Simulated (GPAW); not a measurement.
# Screening of a field by 1T-CdBr2 monolayer

Wanted: the out-of-plane polarisability of 1T-CdBr2 monolayer.

Calculated with GPAW 26.7.0; GPAW, PAW setups; layer in a repeated cell with vacuum, relaxation of atoms and in-plane cell, in the first sound run; inputs show where later runs differ.

### 1. The starting structure

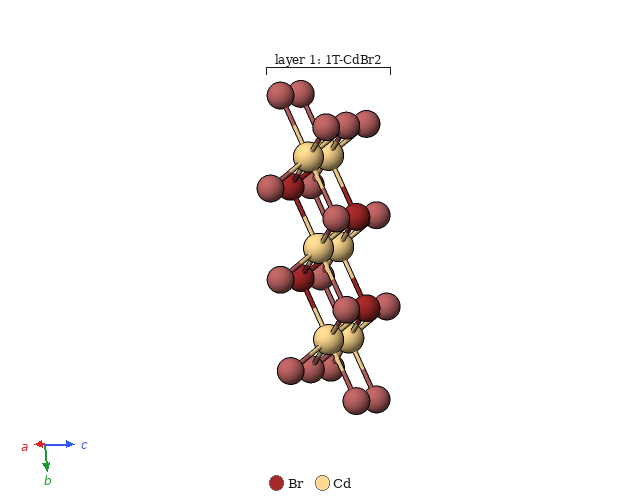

The starting structure, seen from the side, with the c axis across the page (bromine red, cadmium orange). 1×2×1 cells are drawn. Some periodic images of atoms are drawn too.

The cell holds 3 atoms: 2 Br and 1 Cd. Its edges and angles: a = 4.070 Å, b = 4.070 Å, c = 18.169 Å, α = 90.0°, β = 90.0°, γ = 120.0°. Vacuum lies along c.

### 2. Relaxation

Forces are removed first; all later runs use this geometry.

run.py reads:

```python
import json
import numpy as np
from ase import Atoms
from ase.filters import FrechetCellFilter
from ase.optimize import BFGS
from gpaw import GPAW, PW

slab = Atoms(
    ['Br', 'Cd', 'Br'],
    positions=[
        [2.03500, 1.17491, 8.00000],
        [0.00000, 0.00000, 9.08449],
        [-0.00000, 2.34982, 10.16897]],
    cell=[[4.07, 0.0, 0.0], [-2.035, 3.52472, 0.0], [0.0, 0.0, 18.169]],
    pbc=[True, True, True])

slab.calc = GPAW(mode=PW(600), xc='PBE', kpts={'size': (9, 9, 1), 'gamma': True},
                 occupations={'name': 'fermi-dirac', 'width': 0.05}, nbands='160%',
                 convergence={'density': 1e-05}, maxiter=200,
                 symmetry={'tolerance': 1e-3}, txt='slab.txt')
result = {}
# The in-plane cell is free; stress needs a cell that repeats along all three vectors
path = []
opt = BFGS(FrechetCellFilter(slab, mask=[1, 1, 0, 0, 0, 1]), maxstep=0.2)
opt.attach(lambda: path.append((slab.get_potential_energy(), slab.positions.tolist(), slab.get_forces().tolist())))
result['relaxed'] = bool(opt.run(fmax=0.02, steps=45))
result['path'] = path
result['cell'] = slab.cell.tolist()
print('in-plane lattice', slab.cell.cellpar().round(4)[[0, 1, 5]])
energy = slab.get_potential_energy()
fermi = slab.calc.get_fermi_level()
v = slab.calc.get_electrostatic_potential().mean((0, 1)) - fermi
n = slab.calc.get_pseudo_density().mean((0, 1))
L = slab.cell[2, 2]
z = np.arange(len(v)) * L / len(v)
low, high = slab.positions[:, 2].min(), slab.positions[:, 2].max()
below, above = np.interp([low - 5.8, high + 5.8], z, v)
slopes = [np.interp(x, z, np.gradient(v, z)) for x in (low - 5.8, high + 5.8)]
eps = np.array([[slab.calc.get_eigenvalues(k, s) for k in range(len(slab.calc.get_ibz_k_points()))]
                for s in range(slab.calc.get_number_of_spins())]) - fermi
top, bottom = eps[eps < 0].max(), eps[eps > 0].min()
dipole = slab.get_dipole_moment()[2]
print(f'energy {energy:.4f} eV, Fermi level {fermi:.4f} eV, dipole {dipole:.5f} e A')
print(f'potential 5.8 A off the faces, from the Fermi level: lower {below:.4f} eV, upper {above:.4f} eV')
print(f'slope of the potential there: lower {slopes[0]:.5f}, upper {slopes[1]:.5f} eV/A')
print(f'nearest levels on the mesh: {top:.4f} and {bottom:.4f} eV')
print('magnetic moment', round(slab.get_magnetic_moment(), 3))
result.update(energy=energy, fermi=fermi, dipole=dipole, below=below, above=above, slopes=slopes, edges=[top, bottom],
              z=z.tolist(), v=v.tolist(), n=n.tolist(), positions=slab.positions.tolist(),
              forces=slab.get_forces(apply_constraint=False).tolist(), moments=slab.get_magnetic_moments().tolist())
json.dump(result, open('result.json', 'w'))
```

The run is started by

```
$ OMP_NUM_THREADS=1 OPENBLAS_NUM_THREADS=1 python run.py
```

What it wrote:

```text
Step          Energy          fmax
BFGS:    0       -5.384278        3.293474
BFGS:    1       -5.872694        2.519465
BFGS:    2       -6.558344        0.941300
BFGS:    3       -6.637455        0.510284
BFGS:    4       -6.657354        0.426708
BFGS:    5       -6.672358        0.517738
BFGS:    6       -6.706280        0.601978
BFGS:    7       -6.751348        0.563444
BFGS:    8       -6.793791        0.352667
BFGS:    9       -6.816014        0.114471
BFGS:   10       -6.818617        0.007007
in-plane lattice [  4.0564   4.0564 120.    ]
energy -6.8186 eV, Fermi level -3.2252 eV, dipole -0.00035 e A
potential 5.8 A off the faces, from the Fermi level: lower 6.1699 eV, upper 6.1706 eV
slope of the potential there: lower -0.00020, upper -0.00023 eV/A
nearest levels on the mesh: -1.1187 and 2.1170 eV
magnetic moment 0.0
```

Elapsed: 2.5 min, on 1 thread of AMD EPYC 9B45 (Zen 5), shared host; peak memory 0.39 GiB.

Numbers from this step:

| Quantity | Value |
| --- | --- |
| dipole along the normal | -3.52e-4 e·Å |
| levels nearest the Fermi level on the mesh | -1.119, 2.117 eV from the Fermi level |

Electrostatic potential energy of an electron (without an applied field's), less the Fermi level, planar mean against z:

```csv
z (Å),"electrostatic potential energy of an electron (without an applied field's), less the Fermi level, planar mean (eV)"
0,6.17
2,6.17
4,6.17
6,5.84
8,-3.63
10,-1.95
12,5.61
14,6.17
16,6.17
18,6.17
```

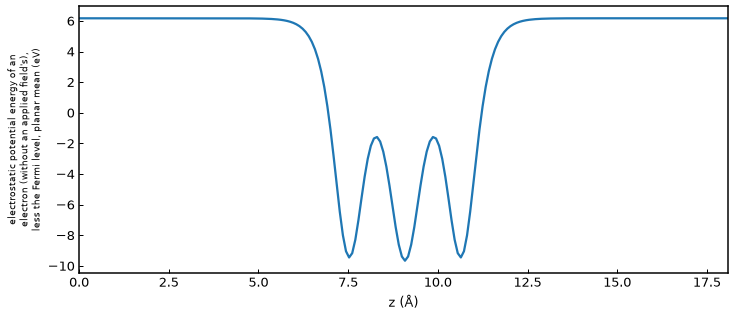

Electrostatic potential energy of an electron (without an applied field's), less the Fermi level, planar mean, plotted against z.

Table of pseudo valence density, planar mean by z:

```csv
z (Å),"pseudo valence density, planar mean (e/Å³)"
4,3.3e-5
5,7.7e-4
6,0.0188
7,0.252
8,0.323
9,0.818
10,0.313
11,0.280
12,0.0323
13,0.00131
14,5.6e-5
```

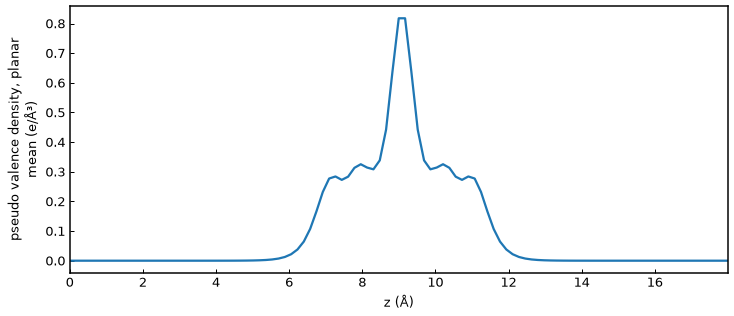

Pseudo valence density, planar mean against z.

The relaxation lowered the energy of the cell by 1.43 eV (energies extrapolated to zero smearing; the optimiser's log prints free energies). The largest force left on a free atom is 0.0054 eV/Å.

### 3. The slab's potential

The work function is the vacuum plateau of the electrostatic potential less the Fermi level; a dipole layer lets the two faces have plateaus of their own.

This step: GPAW, PAW setups; slab in vacuum (GPAW 26.7.0).

The cell differs from the one that the last finished run ended in (c 18.169 → 19.138 Å).

run.py, as its differences from that of step 2:

```diff
@@ -3,4 +3,2 @@
 from ase import Atoms
-from ase.filters import FrechetCellFilter
-from ase.optimize import BFGS
 from gpaw import GPAW, PW
@@ -10,21 +8,14 @@
     positions=[
-        [2.03500, 1.17491, 8.00000],
-        [0.00000, 0.00000, 9.08449],
-        [-0.00000, 2.34982, 10.16897]],
-    cell=[[4.07, 0.0, 0.0], [-2.035, 3.52472, 0.0], [0.0, 0.0, 18.169]],
-    pbc=[True, True, True])
+        [2.02820, 1.17098, 8.00000],
+        [-0.00000, 0.00000, 9.56899],
+        [0.00000, 2.34196, 11.13798]],
+    cell=[[4.05639, -0.0, 0.0], [-2.0282, 3.51293, 0.0], [0.0, 0.0, 19.138]],
+    pbc=[True, True, False])
 
-slab.calc = GPAW(mode=PW(600), xc='PBE', kpts={'size': (9, 9, 1), 'gamma': True},
+slab.calc = GPAW(mode=PW(400), xc='PBE', kpts={'size': (9, 9, 1), 'gamma': True},
                  occupations={'name': 'fermi-dirac', 'width': 0.05}, nbands='160%',
                  convergence={'density': 1e-05}, maxiter=200,
+                 poissonsolver={'dipolelayer': 'xy'},
                  symmetry={'tolerance': 1e-3}, txt='slab.txt')
 result = {}
-# The in-plane cell is free; stress needs a cell that repeats along all three vectors
-path = []
-opt = BFGS(FrechetCellFilter(slab, mask=[1, 1, 0, 0, 0, 1]), maxstep=0.2)
-opt.attach(lambda: path.append((slab.get_potential_energy(), slab.positions.tolist(), slab.get_forces().tolist())))
-result['relaxed'] = bool(opt.run(fmax=0.02, steps=45))
-result['path'] = path
-result['cell'] = slab.cell.tolist()
-print('in-plane lattice', slab.cell.cellpar().round(4)[[0, 1, 5]])
 energy = slab.get_potential_energy()
```

What it wrote:

```text
energy -6.7091 eV, Fermi level -2.5582 eV, dipole -0.00029 e A
potential 5.8 A off the faces, from the Fermi level: lower 5.3532 eV, upper 5.3561 eV
slope of the potential there: lower 0.00002, upper -0.00002 eV/A
nearest levels on the mesh: -1.9336 and 1.2979 eV
magnetic moment 0.0
```

Run time: 7.3 s. Hardware: 1 thread; peak memory 0.21 GiB.

Numbers from this step:

- dipole along the normal: -2.86e-4 e·Å
- levels nearest the Fermi level on the mesh: -1.934, 1.298 eV from the Fermi level
- upper work function: 5.356 eV
- lower work function: 5.353 eV
- upper ionisation energy: 7.290 eV

Electrostatic potential energy of an electron (without an applied field's), less the Fermi level, planar mean against z:

```csv
z (Å),"electrostatic potential energy of an electron (without an applied field's), less the Fermi level, planar mean (eV)"
0,5.35
1,5.35
2,5.35
3,5.35
4,5.35
5,5.35
6,5.28
7,3.67
8,-10.2
9,-3.79
10,-5.60
11,-9.55
12,2.76
13,5.25
14,5.35
15,5.36
16,5.36
17,5.36
18,5.36
19,5.36
```

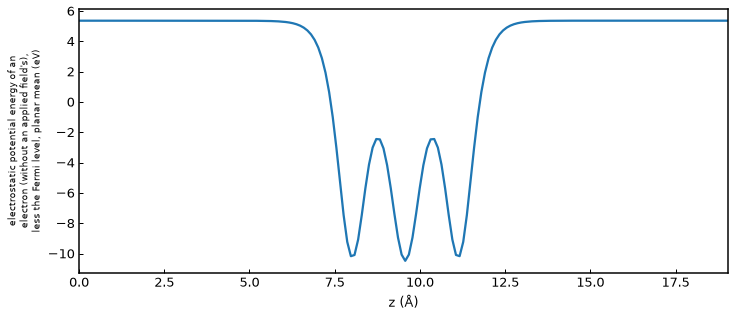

Electrostatic potential energy of an electron (without an applied field's), less the Fermi level, planar mean, plotted against z.

The pseudo valence density, planar mean by z:

```csv
z (Å),"pseudo valence density, planar mean (e/Å³)"
4,6.9e-6
5,1.7e-4
6,0.00405
7,0.0914
8,0.279
9,0.367
10,0.445
11,0.290
12,0.135
13,0.00615
14,2.6e-4
15,1.2e-5
```

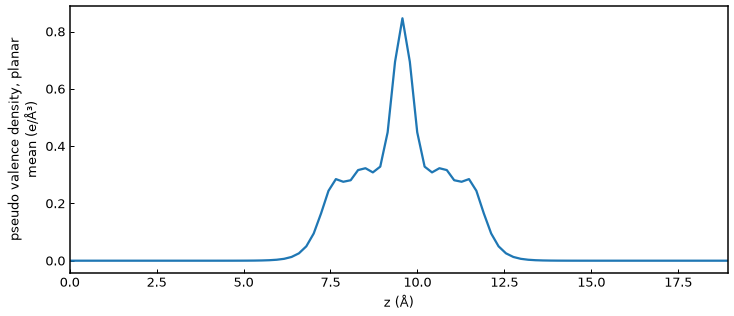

Pseudo valence density, planar mean, plotted against z.

The layer is gapped, so the Fermi level lies somewhere inside the gap, set by smearing and numerics, and these work functions are no property of the material; the band edges below the vacuum level are. The potential is flat to 1.9e-5 eV/Å where it is read, so the vacuum is wide enough.

### 4. Field on

A uniform field along the normal polarises the slab; the atoms stay fixed, so this is the electronic response alone.

run.py, as its differences from that of step 3:

```diff
@@ -4,2 +4,3 @@
 from gpaw import GPAW, PW
+from gpaw.external import ConstantElectricField
 
@@ -18,2 +19,3 @@
                  poissonsolver={'dipolelayer': 'xy'},
+                 external=ConstantElectricField(-0.2, [0, 0, 1]),
                  symmetry={'tolerance': 1e-3}, txt='slab.txt')
```

What it wrote:

```text
energy -6.7163 eV, Fermi level -2.6629 eV, dipole -0.07224 e A
potential 5.8 A off the faces, from the Fermi level: lower 5.0013 eV, upper 5.9187 eV
slope of the potential there: lower 0.00003, upper -0.00001 eV/A
nearest levels on the mesh: -1.8247 and 1.3989 eV
magnetic moment 0.0
```

Run time: 18 s. Hardware: 1 thread; peak memory 0.3 GiB.

Numbers from this step:

```
dipole along the normal                                         : -0.07224 e·Å
levels nearest the Fermi level on the mesh                      : -1.825, 1.399 eV from the Fermi level
potential below the slab, the applied field's own ramp left out : 5.001 eV from the Fermi level
potential above the slab, the applied field's own ramp left out : 5.919 eV from the Fermi level
```

The electrostatic potential energy of an electron (without an applied field's), less the Fermi level, planar mean by z:

```csv
z (Å),"electrostatic potential energy of an electron (without an applied field's), less the Fermi level, planar mean (eV)"
0,5.46
2,5.00
4,5.00
6,4.94
8,-10.3
10,-5.43
12,3.25
14,5.91
16,5.92
18,5.92
```

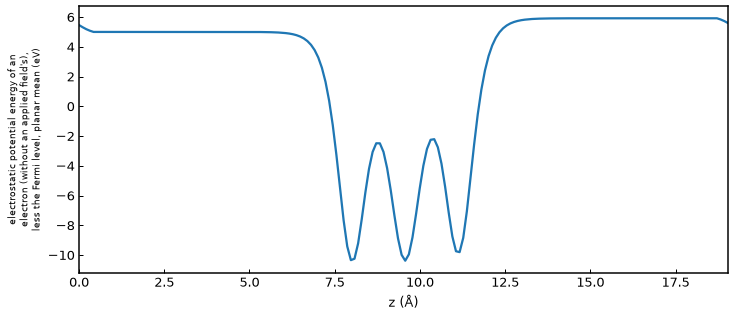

Electrostatic potential energy of an electron (without an applied field's), less the Fermi level, planar mean against z.

Force by atom:

```csv
atom,x (eV/Å),y (eV/Å),z (eV/Å),size
Br1,0.0000,0.0000,0.0462,0.0462
Cd2,0.0000,0.0000,-0.0893,0.0893
Br3,0.0000,0.0000,0.0435,0.0435
```

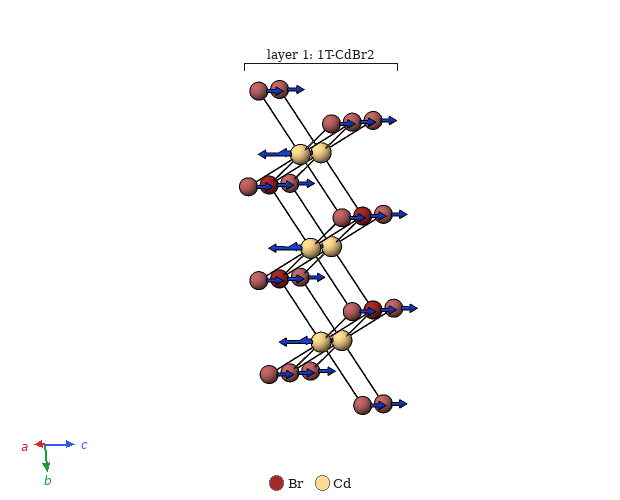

Force as arrows, the longest 0.0893 eV/Å. 1×2×1 cells are drawn. Some periodic images of atoms are drawn too.

The dipole is now -0.0722 e Å, against -2.9e-4 in the run without a field.

### 5. Field on

run.py, as its differences from that of step 4:

```diff
@@ -19,3 +19,3 @@
                  poissonsolver={'dipolelayer': 'xy'},
-                 external=ConstantElectricField(-0.2, [0, 0, 1]),
+                 external=ConstantElectricField(-0.1, [0, 0, 1]),
                  symmetry={'tolerance': 1e-3}, txt='slab.txt')
```

What it wrote:

```text
energy -6.7109 eV, Fermi level -2.7013 eV, dipole -0.03611 e A
potential 5.8 A off the faces, from the Fermi level: lower 5.2686 eV, upper 5.7272 eV
slope of the potential there: lower 0.00002, upper -0.00002 eV/A
nearest levels on the mesh: -1.7894 and 1.4401 eV
magnetic moment 0.0
```

Wall time 18 s (1 thread); peak memory 0.3 GiB.

Numbers from this step:

```yaml
dipole_along_the_normal: -0.03611 e·Å
levels_nearest_the_fermi_level_on_the_mesh: -1.789, 1.440 eV from the Fermi level
potential_below_the_slab_the_applied_field_s_own_ramp_left_out: 5.269 eV from the Fermi level
potential_above_the_slab_the_applied_field_s_own_ramp_left_out: 5.727 eV from the Fermi level
```

Electrostatic potential energy of an electron (without an applied field's), less the Fermi level, planar mean against z:

```csv
z (Å),"electrostatic potential energy of an electron (without an applied field's), less the Fermi level, planar mean (eV)"
0,5.50
1,5.27
2,5.27
3,5.27
4,5.27
5,5.27
6,5.20
7,3.61
8,-10.1
9,-3.69
10,-5.42
11,-9.28
12,3.09
13,5.61
14,5.72
15,5.73
16,5.73
17,5.73
18,5.73
19,5.59
```

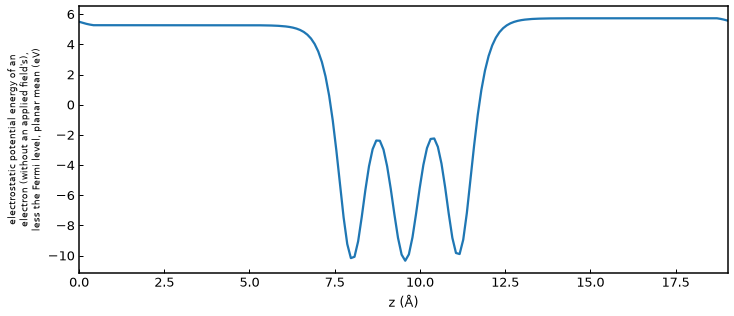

Electrostatic potential energy of an electron (without an applied field's), less the Fermi level, planar mean, plotted against z.

The dipole is now -0.0361 e Å, against -2.9e-4 in the run without a field.

### 6. In a field

run.py, as its differences from that of step 5:

```diff
@@ -19,3 +19,3 @@
                  poissonsolver={'dipolelayer': 'xy'},
-                 external=ConstantElectricField(-0.1, [0, 0, 1]),
+                 external=ConstantElectricField(-0.05, [0, 0, 1]),
                  symmetry={'tolerance': 1e-3}, txt='slab.txt')
```

What it wrote:

```text
energy -6.7096 eV, Fermi level -2.7137 eV, dipole -0.01806 e A
potential 5.8 A off the faces, from the Fermi level: lower 5.3955 eV, upper 5.6248 eV
slope of the potential there: lower 0.00002, upper -0.00002 eV/A
nearest levels on the mesh: -1.7778 and 1.4532 eV
magnetic moment 0.0
```

It took 18 s on 1 thread; peak memory 0.3 GiB.

### 7. In a field

run.py, as its differences from that of step 6:

```diff
@@ -19,3 +19,3 @@
                  poissonsolver={'dipolelayer': 'xy'},
-                 external=ConstantElectricField(-0.05, [0, 0, 1]),
+                 external=ConstantElectricField(0.05, [0, 0, 1]),
                  symmetry={'tolerance': 1e-3}, txt='slab.txt')
```

What it wrote:

```text
energy -6.7096 eV, Fermi level -2.7131 eV, dipole 0.01806 e A
potential 5.8 A off the faces, from the Fermi level: lower 5.6242 eV, upper 5.3949 eV
slope of the potential there: lower 0.00002, upper -0.00002 eV/A
nearest levels on the mesh: -1.7785 and 1.4525 eV
magnetic moment 0.0
```

Wall time 18 s (1 thread); peak memory 0.3 GiB.

### 8. Field on

run.py, as its differences from that of step 7:

```diff
@@ -19,3 +19,3 @@
                  poissonsolver={'dipolelayer': 'xy'},
-                 external=ConstantElectricField(0.05, [0, 0, 1]),
+                 external=ConstantElectricField(0.1, [0, 0, 1]),
                  symmetry={'tolerance': 1e-3}, txt='slab.txt')
```

What it wrote:

```text
energy -6.7109 eV, Fermi level -2.7003 eV, dipole 0.03611 e A
potential 5.8 A off the faces, from the Fermi level: lower 5.7262 eV, upper 5.2676 eV
slope of the potential there: lower 0.00002, upper -0.00002 eV/A
nearest levels on the mesh: -1.7904 and 1.4391 eV
magnetic moment 0.0
```

It took 18 s on 1 thread; peak memory 0.3 GiB.

The dipole is now 0.0361 e Å, against -2.9e-4 in the run without a field.

### 9. Field on

run.py, as its differences from that of step 8:

```diff
@@ -19,3 +19,3 @@
                  poissonsolver={'dipolelayer': 'xy'},
-                 external=ConstantElectricField(0.1, [0, 0, 1]),
+                 external=ConstantElectricField(0.2, [0, 0, 1]),
                  symmetry={'tolerance': 1e-3}, txt='slab.txt')
```

What it wrote:

```text
energy -6.7163 eV, Fermi level -2.6619 eV, dipole 0.07224 e A
potential 5.8 A off the faces, from the Fermi level: lower 5.9176 eV, upper 5.0003 eV
slope of the potential there: lower 0.00001, upper -0.00003 eV/A
nearest levels on the mesh: -1.8258 and 1.3979 eV
magnetic moment 0.0
```

The job ended after 18 s (1 thread; peak memory 0.3 GiB).

The dipole is now 0.0722 e Å, against -2.9e-4 in the run without a field.

(Part 1 of 2 ends here.)

[Logs are printed without paths, hosts, clocks, repeated set-up lines and the standing remarks that a program may print on its own settings, such as how far it seeks lower states.]

[Hosts, paths, dates, database ids (printed as entryN), source tags and the programs' standing remarks are cut or masked in the printed files.]
